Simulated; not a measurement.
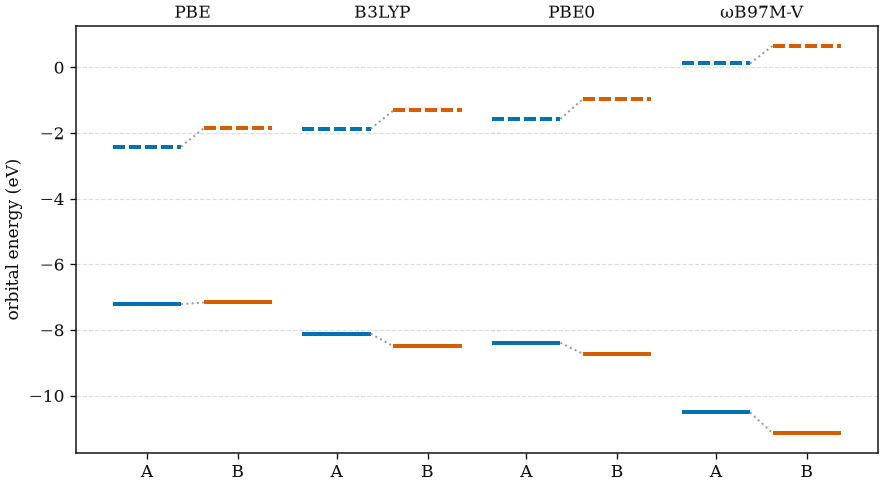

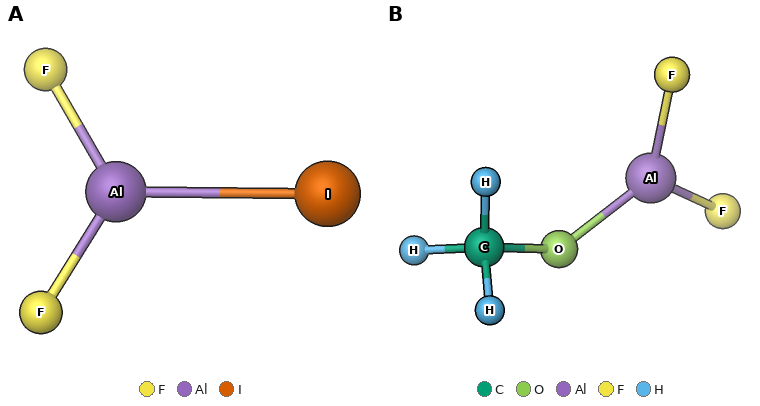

One change: A, AlIF₂ (SMILES [F][Al]([F])[I]), becomes B, CH₃AlF₂O (SMILES C[O][Al]([F])[F]). I on Al is replaced by CH₃O (bound through O). HOMO (solid) and LUMO (dashed) computed in def2-TZVPP at PBE0-D4/def2-TZVP geometries, both minima by their frequencies, gas phase. Empty levels above zero depend strongly on the basis.

What does the change do to HOMO and LUMO?

PBE: the HOMO rises by 0.05 eV, the LUMO rises by 0.56 eV, and the separation goes from 4.80 to 5.31 eV. B3LYP: the HOMO falls by 0.38 eV, the LUMO rises by 0.56 eV, and the separation goes from 6.24 to 7.19 eV. PBE0: the HOMO falls by 0.34 eV, the LUMO rises by 0.62 eV, and the separation goes from 6.82 to 7.77 eV. ωB97M-V: the HOMO falls by 0.63 eV, the LUMO rises by 0.55 eV, and the separation goes from 10.63 to 11.81 eV.

Do the functionals agree on the effect?

Not on every direction; the HOMO shift lies between −0.63 and 0.05 eV and the LUMO shift between 0.55 and 0.62 eV, while the separations themselves differ by up to 6.5 eV between functionals.

Known limits of this run: core potentials past krypton; spin-orbit coupling is left out, and with I it can shift these values; one conformer of each flexible molecule.
